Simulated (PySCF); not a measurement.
Atomic calculation for Re

- system: Re, configuration 1s2 2s2 2p6 3s2 3p6 3d10 4s2 4p6 4d10 4f14 5s2 5p6 5d5 6s2, multiplicity 6.
- method: unrestricted wB97X, x2c-TZVPPall, spin-free X2C-1e, Gaussian nucleus (PySCF)

The program's output (extracts):
```
damping factor = 0
level_shift factor = 0
DIIS = <class 'pyscf.scf.diis.CDIIS'>
diis_start_cycle = 1
diis_space = 10
diis_damp = 0
SCF conv_tol = 1e-09
SCF conv_tol_grad = None
number electrons alpha = 40  beta = 35
XC functionals = WB97X
    J.-D. Chai and M. Head-Gordon.,  J. Chem. Phys. 128, 084106 (2008)
cycle= 1 E= -16694.4221020886  delta_E= -0.0283  |g|= 0.197  |ddm|= 0.506
cycle= 2 E= -16694.4232519006  delta_E= -0.00115  |g|= 0.172  |ddm|= 0.238
cycle= 3 E= -16694.4256808975  delta_E= -0.00243  |g|= 0.0119  |ddm|= 0.0787
cycle= 4 E= -16694.4257425241  delta_E= -6.16e-05  |g|= 0.00297  |ddm|= 0.0427
cycle= 5 E= -16694.4257494654  delta_E= -6.94e-06  |g|= 0.00023  |ddm|= 0.0152
cycle= 6 E= -16694.4257496047  delta_E= -1.39e-07  |g|= 2.72e-05  |ddm|= 0.0029
cycle= 7 E= -16694.4257496063  delta_E= -1.58e-09  |g|= 5.63e-06  |ddm|= 0.000311
cycle= 8 E= -16694.4257496064  delta_E= -9.46e-11  |g|= 7.8e-07  |ddm|= 7.79e-05
converged SCF energy = -16694.4257496064  <S^2> = 8.757528  2S+1 = 6.0025088
```

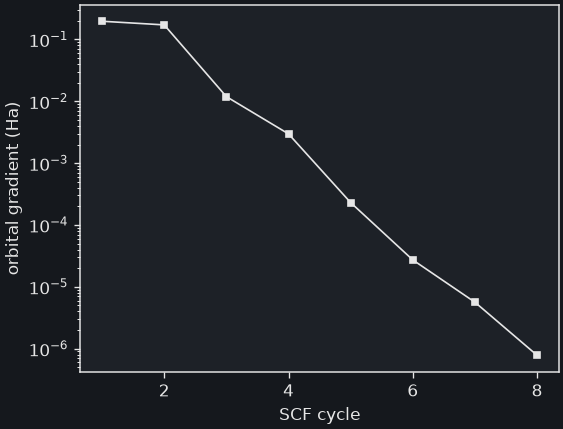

**Figure 1.** Convergence: orbital gradient against the SCF cycle. The residual falls at every step. It goes from 0.20 to 7.8×10⁻⁷ in 8 steps.

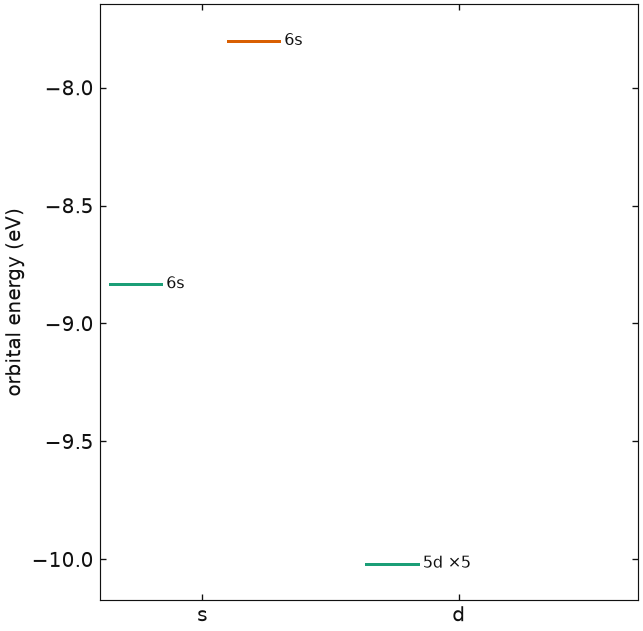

**Figure 2.** Orbital energies of the mean field, from the top down to −10.0 eV, by angular momentum, α spin at the left of each column and β at the right; ×n counts the orbitals under one label. The highest filled orbital is 6s β at −7.80 eV, the lowest empty one d β at 0.527 eV.

Input:
```python
from pyscf import gto, scf, dft, mp, cc
import basis_set_exchange as bse
mol = gto.M(atom="Re 0 0 0", charge=0, spin=5, symmetry="D2h",
            basis=gto.basis.parse(bse.get_basis("x2c-TZVPPall", elements=["Re"], fmt="nwchem")),
            nucmod="G")
mf = dft.UKS(mol, xc="WB97X").sfx2c1e()
mf.irrep_nelec = {'Ag': (12, 10), 'B1g': (3, 2), 'B2g': (3, 2), 'B3g': (3, 2), 'Au': (1, 1), 'B1u': (6, 6), 'B2u': (6, 6), 'B3u': (6, 6)}
mf.kernel()
```

The script is an equivalent of what the driver set up; the driver started from orbitals of its own, so the log can be shorter than this script's would be, and it computed the properties (radii, ⟨L²⟩, response) afterwards. It held the occupations shell by shell, which the script's counts by irreducible representation don't always enforce.

Results in brief:

- outcome: converged
- total energy: −16694.4257 hartree
- ⟨S²⟩: 8.758
- SCF iterations: 8
- hardware: 1 CPU thread, shared host
- CPU time: 14 s (integrals apart)
